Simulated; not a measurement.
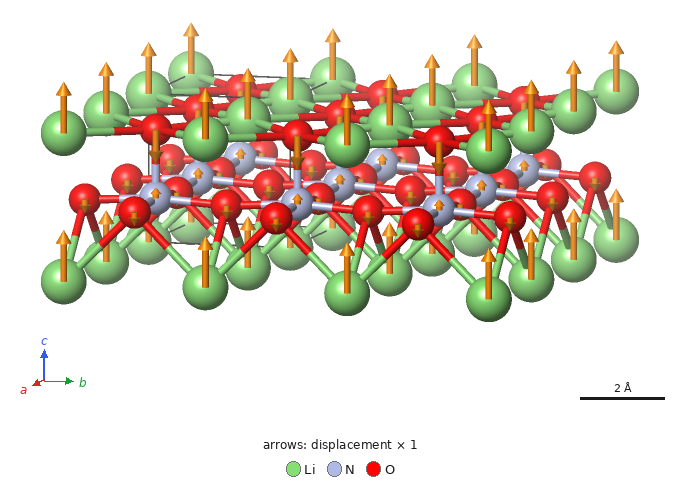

A relaxation of solid LiNO$_{3}$ (built on the tetragonal perovskite type) (coarse preliminary run). The starting structure is drawn; orange arrows show the displacements (the part carried along by the change of the cell is left out), at their true length.

Style: ball-and-stick. Shown: the cell of the calculation, repeated 3 × 3 × 1 with one cell outlined, slightly off an axis.

Case: tetragonal perovskite type (P4mm, No. 99).

The calculation used an electronic-structure code, DFT PBE, scalar-relativistic, plane waves, PAW. Settings: plane-wave cutoff 420 eV; k-point mesh 6 × 6 × 6; occupations gaussian; smearing width 0.1 eV; no spin polarisation; cell and atoms relaxed; force threshold 0.04 eV/Å; at most 70 steps.

**Describe the change and its energy.**

The energy falls by 3.959 eV per cell of the calculation in 22 accepted moves (28 points after the start). Largest force component: 5.5 eV/Å at the start, 0.018 eV/Å at the end. The pressure goes from −8.56 to 0.06 GPa. The line search rejected the trial step at point 26 of the run. The SCF was repeated 5 times at an unchanged geometry on a basis and grid sized afresh for the cell, which shifted the energy by 0.114 eV per cell of the calculation at most. The largest move relative to the cell is that of the Li atom, 1.25 Å along +c. By element the largest moves are Li 1.25 Å, O 0.85 Å, N 0.26 Å. The drawn cell changes as follows: a = b 3.564 → 3.482 Å (−2.3 %), c 3.609 → 4.927 Å (+36.5 %); the volume changes by +30.3 %. Among the contacts that change: Li–O 2.522 → 3.319 Å, Li–O 2.498 → 1.916 Å, N–O 1.660 → 1.157 Å, N–O 1.785 → 1.894 Å. The space group stays P4mm (No. 99).

Timing: the PBE cell relaxation behind this (5 atoms in its input) took 1.7 min of wall time on one thread of Arm Neoverse V2, with a peak memory of 0.35 GiB. Launch command: `dft run input.yaml --threads 1 --pin off --max-ram 2560MiB --backend cpu --events-out ev --progress --plain --runs-dir out`. The host was shared, and the program was a development build.
